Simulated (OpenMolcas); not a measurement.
# HF (hydrogen fluoride), step by step

Aim: a series of 9 runs (HF/pcseg-0, CASSCF(8,5)/pcseg-0, CASPT2(8,5)/pcseg-0, CASPT2[IPEA 0](8,5)/pcseg-0, SC-NEVPT2(8,5)/pcseg-0, PC-NEVPT2(8,5)/pcseg-0, MC-PDFT[tPBE](8,5)/pcseg-0, MRCI(8,5)/pcseg-0, and more) of HF (hydrogen fluoride). 

Program for the calculation: OpenMolcas 26.06.

### Step 1. The structure to begin with

HF: 2 atoms, total charge 0, spin state singlet. SMILES: `F`. The F1–H2 distance was set to 1.150 Å, away from the relaxed value.

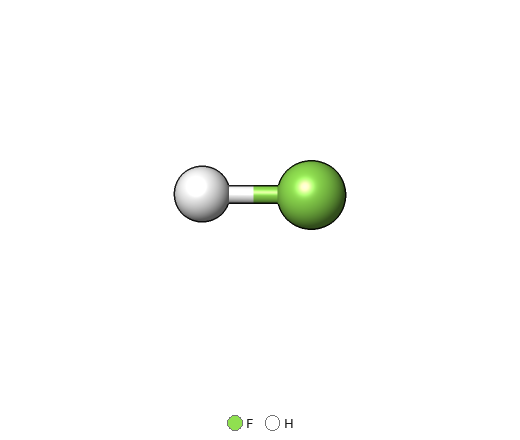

The structure, seen from a chosen angle (fluorine green, hydrogen white).

### Step 2. A single-point energy at HF/pcseg-0 (run 1)

step1.input

```
&gateway
  baslib
  $CurrDir
  coord
  2
  angstrom
  F       -0.585041       0.216915      -0.294621
  H        0.390000      -0.144600       0.196400
  basis
  pcseg-0
  group
  NoSym

&seward

&scf
  prorbitals
  1 1
```

The basis set pcseg-0 is read from a file made from the Basis Set Exchange's data (not shown).

Started as:

```bash
$ export MOLCAS_MEM=1860
$ pymolcas step1.input > step1.log
```

What it wrote:

```text
--- Start Module: gateway ---
[...]
--- Stop Module: gateway /rc=_RC_ALL_IS_WELL_ ---
--- Start Module: seward ---
[...]
      Basis functions           11
--- Stop Module: seward /rc=_RC_ALL_IS_WELL_ ---
--- Start Module: scf ---
[...]
       Convergence after   9 Iterations
[...]
::    Total SCF energy                                -99.6725286458
[...]
      Total spin, S                                     0.0000000000
[...]
      Total electronic charge=   10.000000
      Total            charge=   -0.000000
[...]
      Dipole Moment (debye):
      Origin of the operator (angstrom)=   -0.5359    0.1987   -0.2699
                   X=  2.1363E+00               Y= -7.9208E-01               Z=  1.0758E+00           Total=  2.5197E+00
      Quadrupole Moment (debye*angstrom):
[...]
--- Stop Module: scf /rc=_RC_ALL_IS_WELL_ ---
[...]
```

Wall time 2.2 s (1 thread of Intel Xeon Platinum 8259CL at 2.50GHz (Skylake/Cascade Lake), shared host); peak memory 0.37 GiB.

### Step 3. A single-point energy at CASSCF(8,5)/pcseg-0 (run 2)

step2.inp

```
* FH CASSCF

&GATEWAY
 BASLIB=$CurrDir
 COORD
 2
 angstrom
 F       -0.585041       0.216915      -0.294621
 H        0.390000      -0.144600       0.196400
 BASIS=pcseg-0
 GROUP=NoSym

&SEWARD

&RASSCF
 FILEORB=$CurrDir/step1.ScfOrb
 SPIN=1
 NACTEL=8 0 0
 INACTIVE=1
 RAS2=5
 ORBLISTING=Nothing
```

The basis set pcseg-0 is read from a file made from the Basis Set Exchange's data (not shown).

Started as:

```bash
$ export MOLCAS_MEM=1860
$ pymolcas step2.inp > step2.log
```

What it wrote:

```text
--- Start Module: gateway ---
[...]
--- Stop Module: gateway /rc=_RC_ALL_IS_WELL_ ---
--- Start Module: seward ---
[...]
      Basis functions           11
--- Stop Module: seward /rc=_RC_ALL_IS_WELL_ ---
[...]
--- Start Module: rasscf ---
[...]
      Number of active orbitals                  5
[...]
      Spin quantum number                      0.0
[...]
      Active orbitals                            5
[...]
      Number of CSFs                            15
[...]
      Number of root(s) required                 1
[...]
      Convergence after  9 iterations
[...]
      printout of CI-coefficients larger than  0.05 for root  1
      energy=     -99.710404
      conf/sym  11111     Coeff  Weight
             1  22220  -0.98638 0.97295
            13  20222   0.16296 0.02656
      Natural orbitals and occupation numbers for root  1
      sym 1:   1.999612   1.946889   1.999702   1.999702   0.054096
      ************************************************************************************************************************
      *                                                    Final results                                                     *
[...]
::    RASSCF root number  1 Total energy:    -99.71040433
[...]
      Total electronic charge=   10.000000
      Total            charge=   -0.000000
[...]
      Dipole Moment (debye):
      Origin of the operator (angstrom)=   -0.5359    0.1987   -0.2699
                   X=  1.7779E+00               Y= -6.5918E-01               Z=  8.9532E-01           Total=  2.0969E+00
      Quadrupole Moment (debye*angstrom):
[...]
--- Stop Module: rasscf /rc=_RC_ALL_IS_WELL_ ---
[...]
```

Wall time 2.3 s (1 thread of Intel Xeon Platinum 8259CL at 2.50GHz (Skylake/Cascade Lake), shared host); peak memory 0.37 GiB.

Runs 3 to 5 aren't shown in full; the table further down has their settings and results.

### Step 4. The energy at PC-NEVPT2(8,5)/pcseg-0 (run 6)

step6.inp

```
>>> EXPORT MOLCAS_PRINT=2
&GATEWAY
BasLib=$CurrDir
Coord
2
angstrom
F       -0.585041       0.216915      -0.294621
H        0.390000      -0.144600       0.196400
Basis=pcseg-0
Group=NoSym
&SEWARD
&RASSCF
FileOrb=$CurrDir/step2.RasOrb
Spin=1
Nactel=8 0 0
Inactive=1
Ras2=5
OrbListing=Nothing
&CASPT2
PC-NEVPT2
Frozen=1
```

The basis set pcseg-0 is read from a file made from the Basis Set Exchange's data (not shown).

Started as:

```bash
$ export MOLCAS_MEM=1860
$ pymolcas step6.inp > step6.log
```

What it wrote:

```text
--- Start Module: gateway ---
[...]
--- Stop Module: gateway /rc=_RC_ALL_IS_WELL_ ---
[...]
      Basis functions           11
[...]
--- Start Module: rasscf ---
[...]
      Number of active orbitals                  5
[...]
      Spin quantum number                      0.0
[...]
      Active orbitals                            5
[...]
      Number of CSFs                            15
[...]
      Number of root(s) required                 1
[...]
      Convergence after  4 iterations
[...]
      printout of CI-coefficients larger than  0.05 for root  1
      energy=     -99.710404
      conf/sym  11111     Coeff  Weight
             1  22220  -0.98638 0.97295
            13  20222   0.16296 0.02656
      Natural orbitals and occupation numbers for root  1
      sym 1:   1.999612   1.946889   1.999702   1.999702   0.054096
      ************************************************************************************************************************
      *                                                    Final results                                                     *
[...]
::    RASSCF root number  1 Total energy:    -99.71040433
[...]
      Total electronic charge=   10.000000
      Total            charge=   -0.000000
[...]
      Dipole Moment (debye):
      Origin of the operator (angstrom)=   -0.5359    0.1987   -0.2699
                   X=  1.7779E+00               Y= -6.5918E-01               Z=  8.9532E-01           Total=  2.0969E+00
      Quadrupole Moment (debye*angstrom):
[...]
--- Stop Module: rasscf /rc=_RC_ALL_IS_WELL_ ---
--- Start Module: caspt2 ---
[...]
      E2 (Variational):          -0.0959744534
[...]
      E2 (Variational):          -0.0948880681
      Total energy:             -99.8052923975
[...]
      Reference weight:           0.98291
[...]
::    PC-NEVPT2 Root  1     Total energy:    -99.80637878
[...]
```

Run time: 2.4 s. Hardware: 1 thread of Intel Xeon Platinum 8259CL at 2.50GHz (Skylake/Cascade Lake), shared host; peak memory 0.37 GiB.

Runs 7 to 8 aren't shown in full; the table further down has their settings and results.

### Step 5. The energy at MRACPF(8,5)/pcseg-0 (run 9)

step9.inp

```
&GATEWAY
 BasLib=$CurrDir
 Coord
 2
 angstrom
 F       -0.585041       0.216915      -0.294621
 H        0.390000      -0.144600       0.196400
 Basis=pcseg-0
 Group=NoSym

&SEWARD

&RASSCF
 FileOrb=$CurrDir/step2.RasOrb
 Spin=1
 Nactel=8 0 0
 Inactive=1
 Ras2=5
 OrbListing=Nothing

&MOTRA
 LumOrb
 Frozen=1

&GUGA
 Electrons=8
 Spin=1
 Inactive=0
 Active=5
 CIAll=1

&MRCI
 ACPF
```

The basis set pcseg-0 is read from a file made from the Basis Set Exchange's data (not shown).

Started as:

```bash
$ export MOLCAS_MEM=1860
$ pymolcas step9.inp > step9.log
```

What it wrote:

```text
--- Start Module: gateway ---
[...]
--- Stop Module: gateway /rc=_RC_ALL_IS_WELL_ ---
[...]
      Basis functions           11
[...]
      Number of active orbitals                  5
[...]
      Spin quantum number                      0.0
[...]
      Active orbitals                            5
[...]
      Number of CSFs                            15
[...]
      Number of root(s) required                 1
[...]
      Convergence after  4 iterations
[...]
      printout of CI-coefficients larger than  0.05 for root  1
      energy=     -99.710404
      conf/sym  11111     Coeff  Weight
             1  22220  -0.98638 0.97295
            13  20222   0.16296 0.02656
      Natural orbitals and occupation numbers for root  1
      sym 1:   1.999612   1.946889   1.999702   1.999702   0.054096
      ************************************************************************************************************************
      *                                                    Final results                                                     *
[...]
::    RASSCF root number  1 Total energy:    -99.71040433
[...]
      Dipole Moment (debye):
      Origin of the operator (angstrom)=   -0.5359    0.1987   -0.2699
                   X=  1.7779E+00               Y= -6.5918E-01               Z=  8.9532E-01           Total=  2.0969E+00
      Quadrupole Moment (debye*angstrom):
[...]
--- Start Module: guga ---
[...]
--- Stop Module: guga /rc=_RC_ALL_IS_WELL_ ---
--- Start Module: mrci ---
[...]
       USE THE DEFAULT ACPF G-VALUE GFAC=  0.25000000000000000
[...]
    MR ACPF CALCULATION.
[...]
            REFERENCE CI ENERGY:   -99.71040433
[...]
        ACPF CORRELATION ENERGY:    -0.10431056
                    ACPF ENERGY:   -99.81471489
[...]
      Total electronic charge=   10.000000
      Total            charge=   -0.000000
[...]
  ACPF State   1     Total energy:    -99.81471489
[...]
```

Run time: 2.3 s. Hardware: 1 thread of Intel Xeon Platinum 8259CL at 2.50GHz (Skylake/Cascade Lake), shared host; peak memory 0.37 GiB.

### Step 6. All runs side by side

```
run                        level   active rule  inactive  energy (Eh)  dipole moment (D) of the reference  wall time
  1                   HF/pcseg-0             –         –   -99.672529                                2.52      2.2 s
  2          CASSCF(8,5)/pcseg-0  full valence         1   -99.710404                                2.10      2.3 s
  3          CASPT2(8,5)/pcseg-0  full valence         1   -99.812035                                2.10      2.6 s
  4  CASPT2[IPEA 0](8,5)/pcseg-0  full valence         1   -99.812681                                2.10      2.2 s
  5       SC-NEVPT2(8,5)/pcseg-0  full valence         1   -99.805292                                2.10      2.3 s
  6       PC-NEVPT2(8,5)/pcseg-0  full valence         1   -99.806379                                2.10      2.4 s
  7   MC-PDFT[tPBE](8,5)/pcseg-0  full valence         1  -100.006203                                2.10      2.6 s
  8            MRCI(8,5)/pcseg-0  full valence         1   -99.813146                                2.10      2.4 s
  9          MRACPF(8,5)/pcseg-0  full valence         1   -99.814715                                2.10      2.3 s
```

### Step 7. Results

```
                                                  quantity         value
                  run 9, MRACPF(8,5)/pcseg-0: total energy  -99.81471 Eh
run 9, MRACPF(8,5)/pcseg-0: dipole moment (CASSCF density)        2.10 D
```

What this shows: Below the HF energy at the same shape and in the same basis (pcseg-0): CASSCF(8,5) -37.9 mEh; CASPT2(8,5) -139.5 mEh; CASPT2[IPEA 0](8,5) -140.2 mEh; SC-NEVPT2(8,5) -132.8 mEh; PC-NEVPT2(8,5) -133.9 mEh; MRCI(8,5) -140.6 mEh. Active-space methods hold only the correlation inside their space unless a perturbation or CI step follows. All runs together took 21 s, the longest 2.6 s.
